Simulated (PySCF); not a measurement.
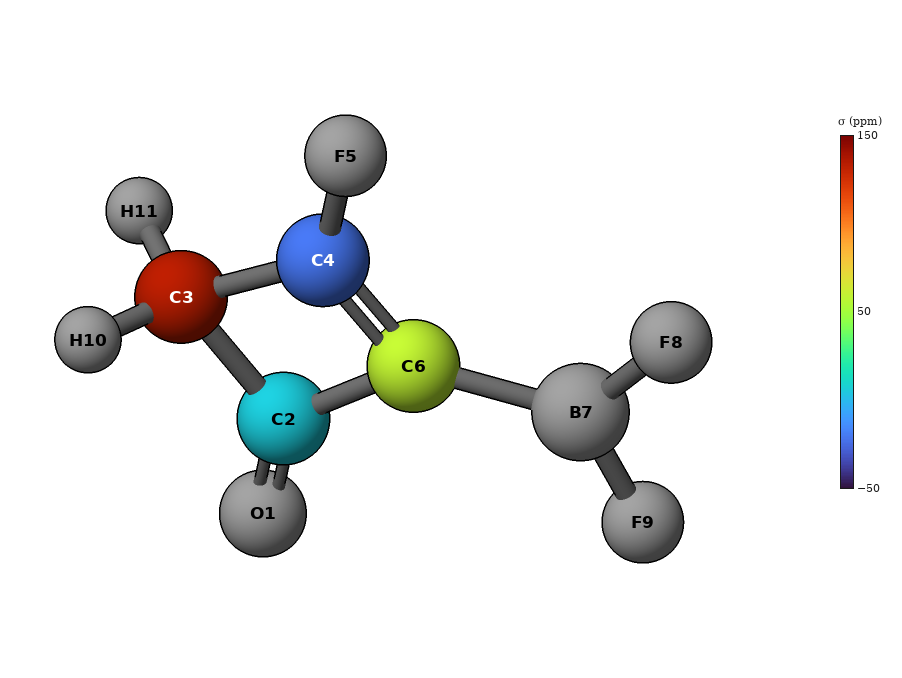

Atoms are coloured by their isotropic NMR shieldings (C only, the others grey). The computed structure is the end point of a GFN2-xTB optimisation. No frequency run is at hand to confirm it as a minimum. Method: GIAO PBE0/pcSseg-1 NMR shielding, non-relativistic, gas phase (PySCF 2.14.0).

Give the isotropic NMR shieldings of the C atoms atom by atom.

```
atom  σ (ppm)
  C2      5.9
  C3    132.9
  C4    −21.6
  C6     59.3
```

The geometry is semi-empirical. Around B such bond lengths and angles can be off by a tenth of an ångström or more and by several degrees, and values that hang on the shape move with them.

Time and hardware: the PBE0/pcSseg-1 NMR shielding run behind this (11 atoms in its input) took 20 s of wall time on one thread of Arm Neoverse V2, with a peak memory of 0.73 GiB. The host was shared with other jobs.
